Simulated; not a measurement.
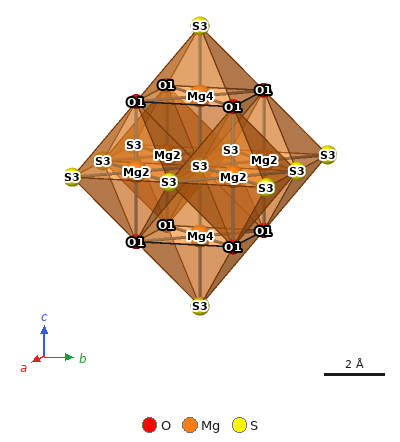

Fig. 1: The structure (polyhedral view of the cell of the calculation, seen slightly off an axis; polyhedra are completed across the faces of the cell; atoms are numbered from 1 in the order of the input). An atom can appear more than once, as a periodic image.

# Mending a single-point calculation on Mg2SO

System: Mg2SO (P4/mmm, 4 atoms in the cell).
Method of run A: DFT, r2SCAN, plane waves, PAW, no spin polarisation.

The structure was built on a prototype by a generator; it need not be a known phase. The run did not end well. The geometry comes from this level: r2SCAN. Text and figures count atoms from 1; the logs count them from 0 in places.

### Input file, run A
```yaml
crystal:
  lattice:
    - [3.4083939418, 0.0, 0.0]
    - [0.0, 3.4083939418, 0.0]
    - [0.0, 0.0, 4.7611186746]
  atoms:
    - { symbol: O, position: [0.0, 0.0, 0.0] }
    - { symbol: Mg, position: [0.0, 0.0, 0.5] }
    - { symbol: S, position: [0.5, 0.5, 0.5] }
    - { symbol: Mg, position: [0.5, 0.5, 0.0] }
kpoints:
  mp_grid: { grid: [6, 6, 4] }
hamiltonian:
  xc: r2scan
scf:
  occupations: { method: fixed }
  n_extra_bands: 5
  max_iter: 3
output:
  forces: true
  stress: true
  eigenvalues: true
```

Command:
```bash
dft run input.yaml --threads 4 --pin off --max-ram 3686MiB --backend cpu --events-out ev --progress --plain --runs-dir out
```

Hardware: 4 threads of Arm Neoverse V1, 112 GiB of memory available, shared host.

### Output, shortened to warnings, some set-up lines, iterations and results (run A)
```
Error: did not converge after 3 iterations: dr2 = 3.60e-3 (threshold 1.00e-7), under the density mixer `msr1`, which `scf.mixing.algorithm: auto` chose by the deck's other keys (type `scf.mixing.algorithm: msr1` to keep it); at k-index 0, counted from 0 in this SCF's own list of k-points, the highest band that the last eigensolve's fill by count filled, 6.525258 eV, and the lowest that it left …
Basis set: ecut = 500 eV, 1433 PW (Γ), exchange–correlation on 100×100×144 points (64 copies of the dense FFT grid, shifted against one another)
Symmetry: 16 space group operations
k-points: 30 of 144
Initial density: superposition of atomic densities (neutral atoms: chi_scale 0, normalization atom), corrected by the library's trained network
[...]
SCF iter   1: F=—  HF=-5332.205922 eV  |F-HF|=—  |Δ(HF+E_count)|=         —  Δρ=1.07e-2  dr2=6.68e-2  dr2_τ=5.65e-2  ethr=1.77e-3  ⟨swp⟩=6.9  Hψ=6543  notcnv=0
SCF iter   2: F=—  HF=-5332.315159 eV  |F-HF|=—  |Δ(HF+E_count)|=   1.09e-1  Δρ=9.22e-3  dr2=2.95e-2  dr2_τ=5.68e-3  ethr=2.09e-4  ⟨swp⟩=5.7  Hψ=4106  notcnv=0
SCF iter   3: F=—  HF=-5332.310067 eV  |F-HF|=—  |Δ(HF+E_count)|=   5.09e-3  Δρ=2.70e-3  dr2=3.60e-3  dr2_τ=2.09e-4  ethr=9.22e-5  ⟨swp⟩=5.0  Hψ=3863  notcnv=0
[...]
```

**What should be changed in this input?**

Some settings of this run were drawn to be unusual or wrong. The run did not converge: “did not converge after 3 iterations: dr2 = 3.60e-3 (threshold 1.00e-7), under the density mixer `msr1`, which `scf.mixing.algorithm: auto` chose by the deck's other keys (type `scf.mixing.algorithm: msr1` to keep it) …” Its last values are not results. Likely cause: The residual was still falling when the limit of 3 iterations cut the run off.

A run of the same system that converges differs from this input as follows (lines with − go, lines with + come):
```diff
-  max_iter: 3
```

### Output, shortened to warnings, some set-up lines, iterations and results (run B)
```
Basis set: ecut = 500 eV, 1433 PW (Γ), exchange–correlation on 100×100×144 points (64 copies of the dense FFT grid, shifted against one another)
Symmetry: 16 space group operations
k-points: 30 of 144
Initial density: superposition of atomic densities (neutral atoms: chi_scale 0, normalization atom), corrected by the library's trained network
[...]
SCF iter   1: F=—  HF=-5332.206237 eV  |F-HF|=—  |Δ(HF+E_count)|=         —  Δρ=1.09e-2  dr2=6.85e-2  dr2_τ=5.68e-2  ethr=1.77e-3  ⟨swp⟩=4.5  Hψ=2766  notcnv=0  defer=74
SCF iter   2: F=—  HF=-5332.315378 eV  |F-HF|=—  |Δ(HF+E_count)|=   1.09e-1  Δρ=9.46e-3  dr2=3.15e-2  dr2_τ=5.98e-3  ethr=2.14e-4  ⟨swp⟩=2.8  Hψ=1222  notcnv=0  defer=77
SCF iter   3: F=—  HF=-5332.310024 eV  |F-HF|=—  |Δ(HF+E_count)|=   5.35e-3  Δρ=2.67e-3  dr2=3.58e-3  dr2_τ=2.17e-4  ethr=9.83e-5  ⟨swp⟩=2.1  Hψ=904  notcnv=0  defer=87
SCF iter   4: F=—  HF=-5332.309853 eV  |F-HF|=—  |Δ(HF+E_count)|=   1.71e-4  Δρ=9.66e-4  dr2=2.26e-4  dr2_τ=4.12e-5  ethr=1.12e-5  ⟨swp⟩=2.1  Hψ=924  notcnv=0  defer=87
SCF iter   5: F=—  HF=-5332.309839 eV  |F-HF|=—  |Δ(HF+E_count)|=   1.40e-5  Δρ=2.28e-4  dr2=1.60e-5  dr2_τ=1.32e-6  ethr=7.07e-7  ⟨swp⟩=2.0  Hψ=813  notcnv=0  defer=74
SCF iter   6: F=—  HF=-5332.309843 eV  |F-HF|=—  |Δ(HF+E_count)|=   4.09e-6  Δρ=2.73e-5  dr2=1.80e-7  dr2_τ=2.13e-8  ethr=5.00e-8  ⟨swp⟩=2.0  Hψ=843  notcnv=0  defer=30
SCF iter   7: F=-5332.309843 eV  HF=-5332.309843 eV  |F-HF|=3.65e-9  |Δ(HF+E_count)|=   2.38e-7  Δρ=4.38e-6  dr2=1.03e-8  dr2_τ=7.84e-10  ethr=3.13e-10  ⟨swp⟩=9.2  Hψ=3063  …
SCF 1 converged in 7 iterations: F = -5332.309843 eV  dr2 = 1.03e-8
SCF converged after 7 iterations
Free energy (F): -5332.309843 eV
Harris-Foulkes:  -5332.309843 eV  (|F-HF|=3.65e-9)
Internal energy: -5332.309843 eV  (E = F + TS)
E sigma→0 (E₀):  -5332.309843 eV
Fermi energy:    6.565512 eV
--- Per-component energies (eV) ---
  E_band       = -683.972380
  E_kinetic    = 439.109039
  E_local      = -3386.464334  (includes V_loc(G=0)·N_el)
  E_nonlocal   = 266.293549
  E_hartree    = 1196.835015
  E_xc         = -223.593901
  E_vxc        = -284.964227  (∫ρ·V_xc dr)
  E_paw        = -1361.729227  (= ΣΔE_a)
  E_vpaw       = -128.432277  (= ΣTr[D̂ρ^β])
  E_aug_tail   = 0.000985  (compensation charges beyond the density's cutoff)
  E_vtau       = 16.816026  (kinetic-family band-sum trace: ∫τ·v_τ [+ j·A + Jᵃ·Aᵃ] dr)
  E_ewald      = -2262.566846
  E_core_change = -0.194124  (= ΣΔE_core)
  E_smearing   = -0.000000  (= −TS)
  E_closure    = -0.000000  (closes the sum)
  Σ components = -5332.309843   (vs F -5332.309843, Δ=0.00e0)
--- Forces (eV/Å), atoms counted from 1 ---
  atom   1  O     -0.00000000     0.00000000     0.00000000
  atom   2  Mg    -0.00000000    -0.00000000     0.00000000
  atom   3  S      0.00000000     0.00000000     0.00000000
  atom   4  Mg     0.00000000     0.00000000     0.00000000
  max |Σ_I F_I| component: 2.08e-29 eV/Å
--- Stress (GPa, compression-positive) ---
        0.048829       0.000000       0.000000
        0.000000       0.048829       0.000000
        0.000000       0.000000      -0.008124
  P = ⅓ Tr σ = 0.0298 GPa (0.298 kbar)
```

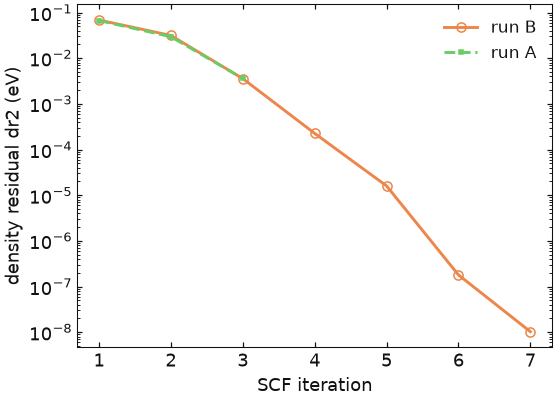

Fig. 2: Convergence of the two runs: density residual dr2 against the SCF iteration. Run B takes 7 iterations in all, and run A stops after 3.

### The two runs side by side

```tsv
quantity	run A	run B
outcome	not converged	converged
free energy per atom (eV)	–	−1333.0775
gap on the mesh (eV)	–	3.97
pressure (GPa)	–	0.03
volume per atom (Å³)	–	13.83
largest force (eV/Å)	–	0.000
SCF iterations	–	7
irreducible k-points	–	30
plane waves at Γ	–	1433
wall time (shared host)	1.4 s	1.9 s
```
